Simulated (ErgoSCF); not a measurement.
# CH5Si (SMILES C[SiH2]): a chain of runs

Wanted: a single-point energy (UHF/cc-pVDZ), then a single-point energy (UHF/cc-pVDZ), then the energy (UHF/cc-pVDZ) of CH5Si. The setting varied is the subspace error. 

The calculation is run with ErgoSCF 3.8.

4 further runs of the same task are left out: 4 set aside as unsound or not needed. Runs told in other sessions of the task aren't counted.

## Step 1: The molecule

CH5Si has 7 atoms, charge 0, and is taken as a doublet. As SMILES, `C[SiH2]`. The shape is that of a PBE0-D4/def2-TZVP optimisation.

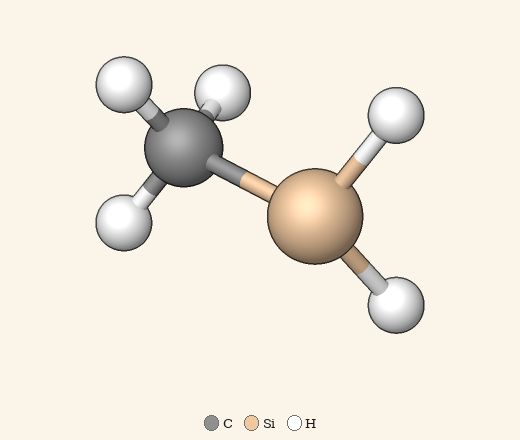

Viewed from a chosen angle; carbon grey, silicon light orange, hydrogen white.

## Step 2: A single-point energy at UHF/cc-pVDZ (subspace error 0.0001) (run 4)

ergo.in

```
# CH5Si, HF
set_nthreads(1)
molecule_inline
C  -0.23168042 -1.51782802 0.17990193
Si 0.33296974 1.95548859 0.59337400
H  -0.38701591 -1.99347209 -1.82660927
H  1.32129651 -2.61405815 0.98171272
H  -1.97873223 -2.09324963 1.11399355
H  -1.79807441 3.48919032 -0.42651119
H  2.74123672 2.77411795 -0.61605072
EOF
scf.purification_subspace_err_limit = 0.0001
tmpdir = "."
scf.output_mulliken_pop = 1
charge = 0
basis = "cc-pVDZ"
spin_polarization = 1
scf.max_number_of_iterations = 70
run "HF"
```

The basis set cc-pVDZ is read from a file made from the Basis Set Exchange's data (not shown).

The run is started by

```sh
$ ergo ergo.in
```

Standard output:

```text
[...]
INSC SCF_general constructor, number of basis functions: 57
[...]
INSC Energy   1 =       -114.69018579338
[...]
INDE PURIFICATION CONVERGED after 39 iterations
[...]
INDE PURIFICATION CONVERGED after 43 iterations
[...]
INDE PURIFICATION CONVERGED after 28 iterations
[...]
INDE E(LUMO) - E(HOMO) <=          0.60507123991 =         16.46482729421 eV
[...]
INSC Energy  17 =       -329.67180673095  ( diff     -0.000000000006196 )
[...]
RESC CONVERGED after  17 iterations.
RESC FINAL ENERGY:       -329.67180673095
RESC FINAL <S2> =          0.75370404173
[...]
INSC SCF: dipole_moment_x [atomic units] =      -0.04794495
INSC SCF: dipole_moment_y [atomic units] =      -0.31096876
INSC SCF: dipole_moment_z [atomic units] =       0.02138636
[...]
```

Wall time 28 s (1 thread of Arm Neoverse V2, shared host); peak memory 0.26 GiB.

## Step 3: The energy at UHF/cc-pVDZ (subspace error 1e-06) (run 5)

Changes to ergo.in since step 2:

```diff
@@ -11,3 +11,3 @@
 EOF
-scf.purification_subspace_err_limit = 0.0001
+scf.purification_subspace_err_limit = 1e-06
 tmpdir = "."
```

The basis set cc-pVDZ is read from a file made from the Basis Set Exchange's data (not shown).

The run is started by

```sh
$ ergo ergo.in
```

Standard output:

```text
[...]
INSC SCF_general constructor, number of basis functions: 57
[...]
INSC Energy   1 =       -114.69018579338
[...]
INDE PURIFICATION CONVERGED after 39 iterations
[...]
INDE PURIFICATION CONVERGED after 43 iterations
[...]
INDE PURIFICATION CONVERGED after 28 iterations
[...]
INDE E(LUMO) - E(HOMO) <=          0.60507123991 =         16.46482729421 eV
[...]
INSC Energy  17 =       -329.67180673095  ( diff     -0.000000000006196 )
[...]
RESC CONVERGED after  17 iterations.
RESC FINAL ENERGY:       -329.67180673095
RESC FINAL <S2> =          0.75370404173
[...]
INSC SCF: dipole_moment_x [atomic units] =      -0.04794495
INSC SCF: dipole_moment_y [atomic units] =      -0.31096876
INSC SCF: dipole_moment_z [atomic units] =       0.02138636
[...]
```

Wall time 28 s (1 thread of Arm Neoverse V2, shared host); peak memory 0.26 GiB.

## Step 4: The energy at UHF/cc-pVDZ (subspace error 1e-08) (run 6)

Changes to ergo.in since step 3:

```diff
@@ -11,3 +11,3 @@
 EOF
-scf.purification_subspace_err_limit = 1e-06
+scf.purification_subspace_err_limit = 1e-08
 tmpdir = "."
```

The basis set cc-pVDZ is read from a file made from the Basis Set Exchange's data (not shown).

The run is started by

```sh
$ ergo ergo.in
```

Standard output:

```text
[...]
INSC SCF_general constructor, number of basis functions: 57
[...]
INSC Energy   1 =       -114.69018579338
[...]
INDE PURIFICATION CONVERGED after 39 iterations
[...]
INDE PURIFICATION CONVERGED after 43 iterations
[...]
INDE PURIFICATION CONVERGED after 28 iterations
[...]
INDE E(LUMO) - E(HOMO) <=          0.60507123991 =         16.46482729421 eV
[...]
INSC Energy  17 =       -329.67180673095  ( diff     -0.000000000006196 )
[...]
RESC CONVERGED after  17 iterations.
RESC FINAL ENERGY:       -329.67180673095
RESC FINAL <S2> =          0.75370404173
[...]
INSC SCF: dipole_moment_x [atomic units] =      -0.04794495
INSC SCF: dipole_moment_y [atomic units] =      -0.31096876
INSC SCF: dipole_moment_z [atomic units] =       0.02138636
[...]
```

Wall time 28 s (1 thread of Arm Neoverse V2, shared host); peak memory 0.26 GiB.

## Step 5: What came out

| quantity | value |
| --- | --- |
| run 4, UHF/cc-pVDZ: total energy | -329.67181 Eh |
| run 4, UHF/cc-pVDZ: dipole moment | 0.80 D |
| run 4, UHF/cc-pVDZ: ⟨S²⟩ | 0.754 |

What this shows: Mulliken charges (run 4, UHF/cc-pVDZ) run from -0.28 on C1 to +0.33 on Si2.
